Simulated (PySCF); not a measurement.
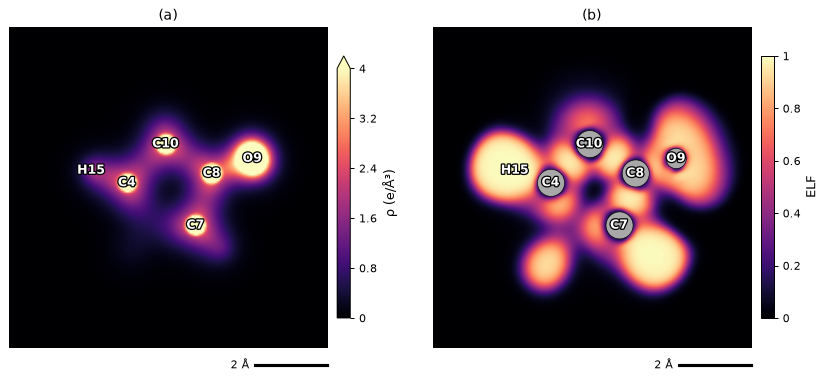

Figure 1: C9H12O. (a) total electron density; (b) electron localisation function on the plane of atoms C7, C8 and O9. Grey discs cover the atomic cores in the ELF map.

Geometry: GFN2-xTB.

These are results of PBE0/pcSseg-1, SCF density, gas phase, non-relativistic (PySCF), not measurements.

```xyz
22

C     2.9450   -0.8506    0.5956
C     1.7317   -0.3881    0.8369
C     0.6023   -0.4858   -0.1325
C     0.0931    0.8534   -0.7076
C    -1.0821    0.3776   -1.5697
C    -1.6961   -0.7577   -0.7253
C    -0.7526   -0.8494    0.4912
C    -1.0779    0.3857    1.3046
O    -1.6999    0.4430    2.3300
C    -0.4882    1.5464    0.5238
H     3.1919   -1.3374   -0.3342
H     3.7430   -0.7624    1.3125
H     1.5111    0.0869    1.7832
H     0.8716   -1.1743   -0.9370
H     0.8321    1.4445   -1.2458
H    -0.7276    0.0046   -2.5308
H    -1.7923    1.1806   -1.7633
H    -1.6985   -1.7031   -1.2674
H    -2.7195   -0.5430   -0.4181
H    -0.8200   -1.7833    1.0436
H    -1.2542    2.2862    0.2891
H     0.2765    2.0455    1.1202
```

Q: Interpret the plot.

A:
- The section cuts through C, O and H sites.
- C–O (1.20 Å): ρ is about 3.4 e/Å³ halfway; the ELF peaks at about 0.85 between the atoms (a short, multiple covalent bond).
- C–H (1.09 Å): ρ at the midpoint is about 2 e/Å³; the ELF climbs to about 1 towards the hydrogen, as it does in any bond to H (a covalent bond by its length).
- C–C (1.51 Å): ρ at the midpoint is about 1.7 e/Å³; the ELF peaks at about 0.95 between the atoms; a shared electron pair.
- The ELF also peaks beside O9, away from the bonds: lone-pair regions.

Timing: the PBE0/pcSseg-1 NMR shielding run behind this (22 atoms in its input) took 1.7 min of wall time on one thread of Arm Neoverse N1, with a peak memory of 1.1 GiB. The host was shared with other jobs, which can slow a run.
